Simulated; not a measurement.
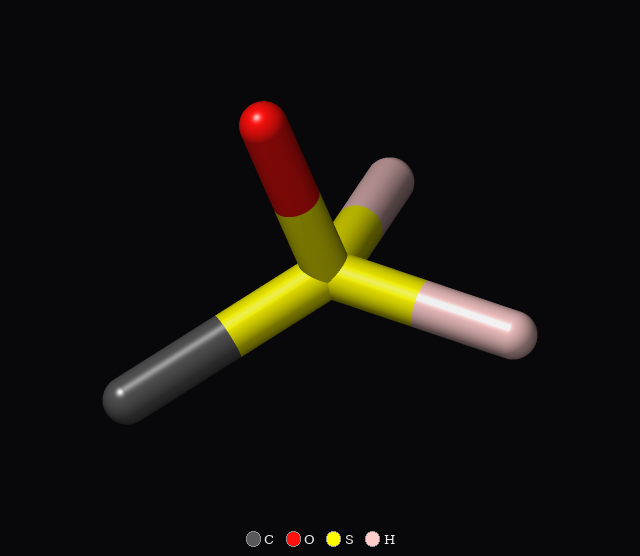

A stick model of a molecule. Every bond is drawn as one stick, whatever its order.

The computed structure is the end point of a PBE0-D4/def2-TZVP optimisation. No frequency run is at hand to confirm it as a minimum.

Question: What is the molecular formula?

Answer: CH₂OS, 5 atoms: 1 carbon, 2 hydrogen, 1 oxygen and 1 sulfur.

Question: Count the bonded pairs by element.

Answer: 2 S–H, 1 C–S, 1 O–S. Sticks follow a distance rule.

Question: Which point group does it belong to?

Answer: Cs.

Question: How many sets of symmetry-equivalent atoms are there?

Answer: 4: 1 C, 1 O, 1 S, 2 H.

The parts below concern this one geometry. Atoms keep their numbers from picture to picture.

### Shape

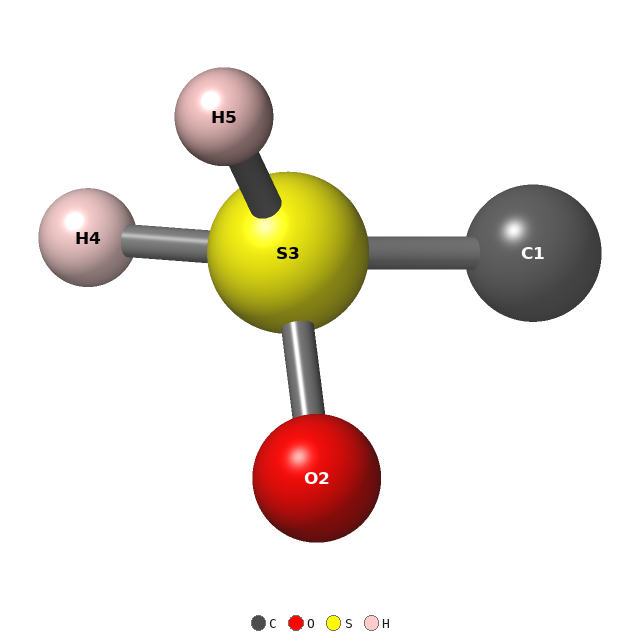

The atoms are numbered. No frequency run is at hand to confirm it as a minimum.

Question: Which bond is the longest?

Answer: C1–S3, 1.655 Å.

### Electronic properties

No frequency run is at hand to confirm it as a minimum. Properties computed with RKS PBE0-D4/def2-TZVPP.

Computed properties:

- HOMO energy (Kohn–Sham orbital): −6.29 eV
- LUMO energy (Kohn–Sham orbital): −3.70 eV
- HOMO–LUMO gap: 2.59 eV

### Dipole moment

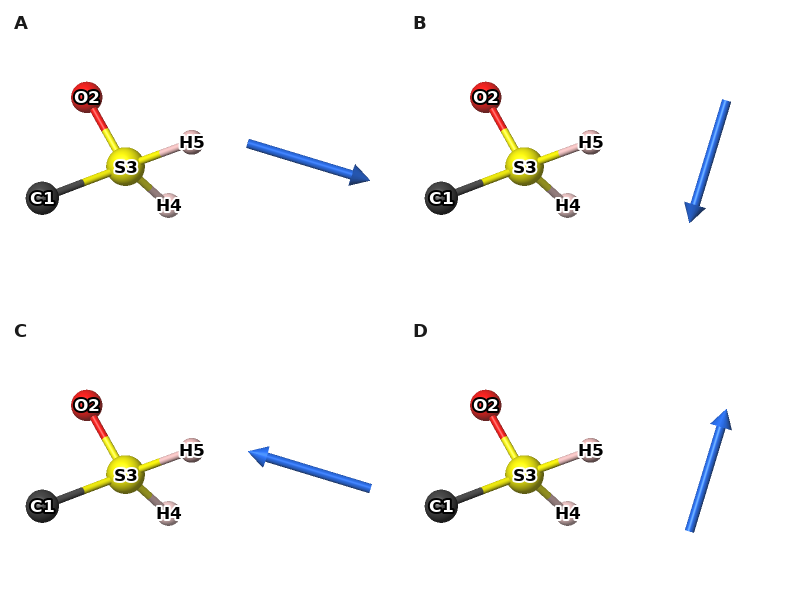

The same molecule four times, each with an arrow. No frequency run is at hand to confirm it as a minimum. Method: RKS PBE0-D4/def2-TZVP.

Question: Which arrow points along the dipole moment, from the negative to the positive end?

Answer: A. The dipole moment is 4.72 D; it points from the side of C1 to the side of H4, H5 (the outermost atoms at the two ends).

### Charges

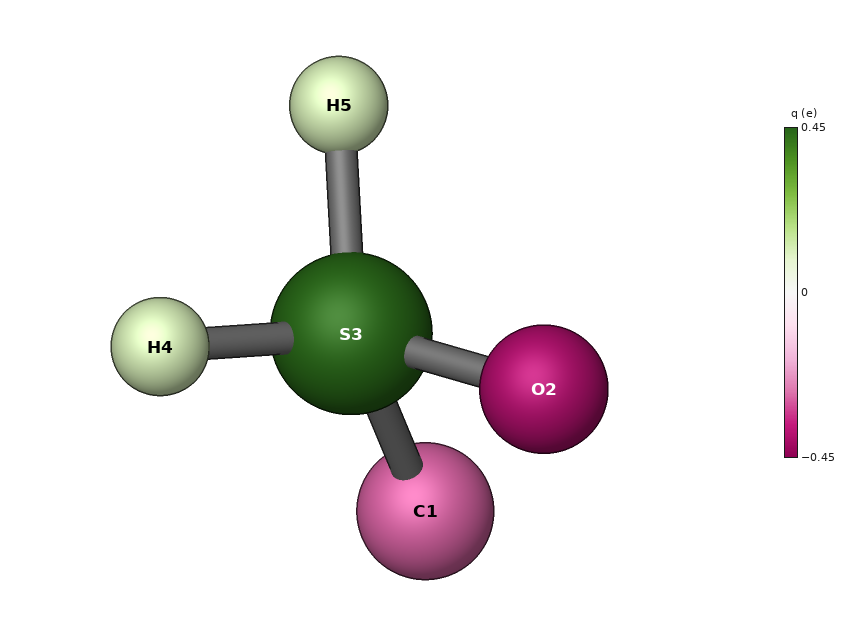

Atoms are coloured by their Mulliken charges. No frequency run is at hand to confirm it as a minimum. Method: RKS PBE0-D4/def2-TZVP.

Question: Which atom carries the highest charge (most positive or least negative)?

Answer: S3 (0.44 e).

Question: And the lowest?

Answer: O2 (−0.39 e).

List the Mulliken charges.

```csv
atom,value (e)
C1,−0.29
O2,−0.39
S3,0.44
H4,0.12
H5,0.12
```

Mulliken values depend strongly on the basis set and can even reverse the polarity of a bond.

Wall-clock times with 5 atoms in the input: PBE0-D4/def2-TZVPP, 1.1 s; PBE0-D4/def2-TZVP, 12 s. They ran on 2 threads of Arm Neoverse V2. Launch command: `dft run in.yaml --threads 2 --pin off --events-out ev --progress --plain --max-ram 4352MiB`. This isn't a like-for-like benchmark. The hosts were shared, and the program was a development build.
